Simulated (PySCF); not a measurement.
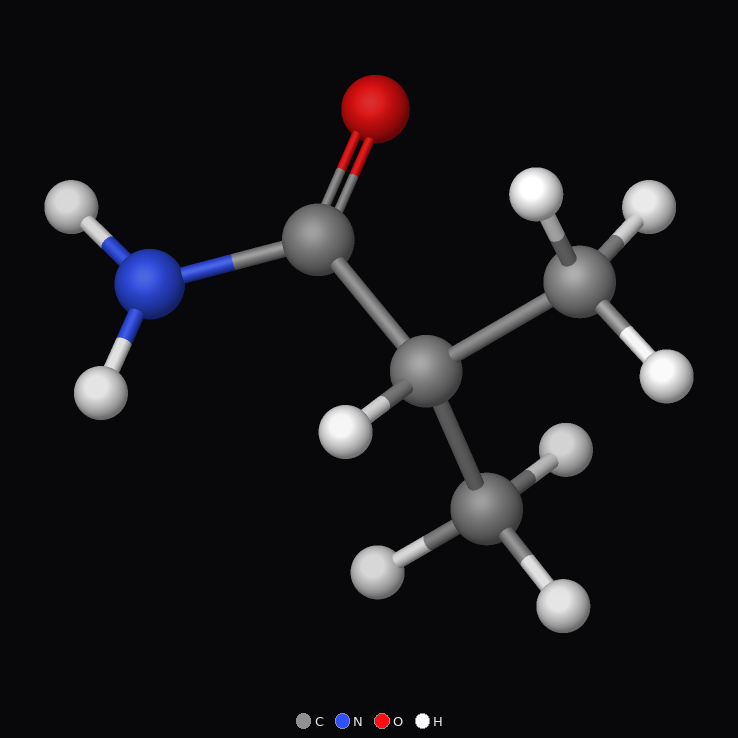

Rendered structure (ball-and-stick style). Double and triple bonds are drawn as two and three sticks.

The geometry was computed by an optimisation with GFN2-xTB. No frequency run is at hand to confirm it as a minimum.

Description:

Formula C₄H₉NO. As SMILES it reads `CC(C)C(N)=O`. It has no ring. Among its groups: amide. This geometry has C1 symmetry. Coordination: 3 C tetrahedral; 1 C trigonal planar; 1 N trigonal planar.

More results for the same structure follow; atom numbers are the same in all pictures, views and colours differ.

### Geometry

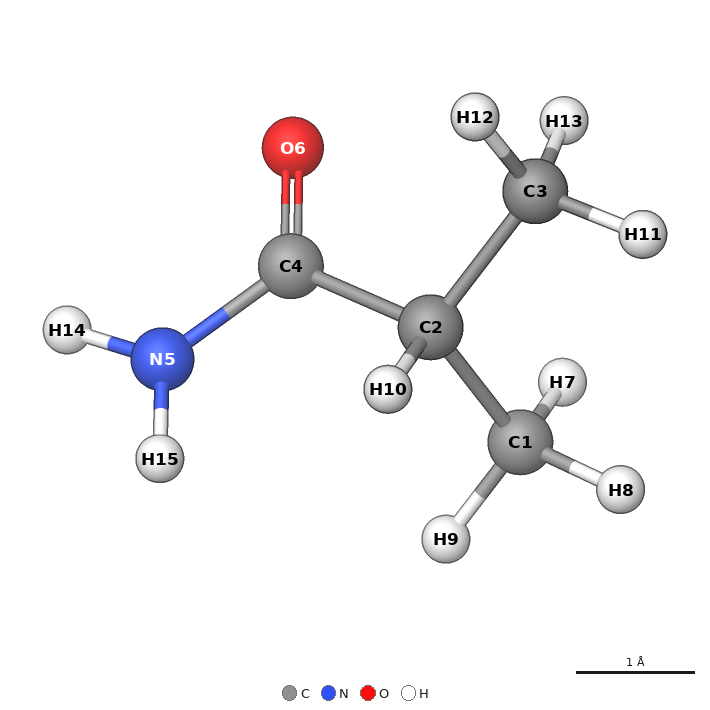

Numbered structure. No frequency run is at hand to confirm it as a minimum.

List the bonds and their lengths.

```tsv
bond	length (Å)	order
C1–C2	1.532	single
C1–H7	1.087	single
C1–H8	1.088	single
C1–H9	1.088	single
C2–C3	1.525	single
C2–C4	1.526	single
C2–H10	1.095	single
C3–H11	1.087	single
C3–H12	1.087	single
C3–H13	1.087	single
C4–N5	1.356	single
C4–O6	1.209	double
N5–H14	1.007	single
N5–H15	1.004	single
```

### Quadrupole coupling

No frequency run is at hand to confirm it as a minimum. Electric field gradients from the ground-state density, B3LYP/pcJ-1 (PySCF 2.14.0), non-relativistic apart from any core potentials.

Give the largest field-gradient component, the quadrupole coupling constant and the asymmetry for 14N at N5 (Q = 20.44 mb), 17O at O6 (Q = −25.6 mb), 2H at H7 (Q = 2.86 mb), 2H at H8 (Q = 2.86 mb), 2H at H9 (Q = 2.86 mb), 2H at H10 (Q = 2.86 mb).

```
atom  V_zz (a.u.)  e²qQ/h (MHz)     η
  N5       −0.993         −4.77  0.02
  O6       −1.587          9.54  0.03
  H7        0.300         0.202  0.03
  H8        0.304         0.204  0.03
  H9        0.302         0.203  0.04
 H10        0.284         0.191  0.04
```

### Electronic properties

No frequency run is at hand to confirm it as a minimum. Properties computed with B3LYP/pcJ-1, gas phase (PySCF 2.14.0).

Question: Estimate the dipole moment.

Answer: 3.71 D.

Question: Give the HOMO–LUMO gap at this level.

Answer: 7.55 eV.

Question: What is the HOMO energy (Kohn–Sham orbital)?

Answer: −6.95 eV.

### Spin–spin coupling

No frequency run is at hand to confirm it as a minimum. Method: B3LYP/pcJ-1 indirect spin-spin coupling, non-relativistic, gas phase (PySCF 2.14.0). Isotopes: 13C, 1H, 15N, 17O.

Give the spin–spin coupling constants of these pairs, with the number of bonds between them: C4/N5, N5/H15, N5/H14, C2/N5, N5/O6, N5/H10.

```
   pair  bonds apart  J (Hz)
 C4, N5            1   −16.2
N5, H15            1   −94.3
N5, H14            1   −94.8
 C2, N5            2   −10.7
 N5, O6            2     0.8
N5, H10            3    −0.7
```

Cost: the B3LYP/pcJ-1 indirect spin-spin coupling run behind this (15 atoms in its input) took 2 min (wall time) on one thread of Intel Xeon at 2.5 GHz, with a peak memory of 1.1 GiB. The host was shared, so the time is rough.
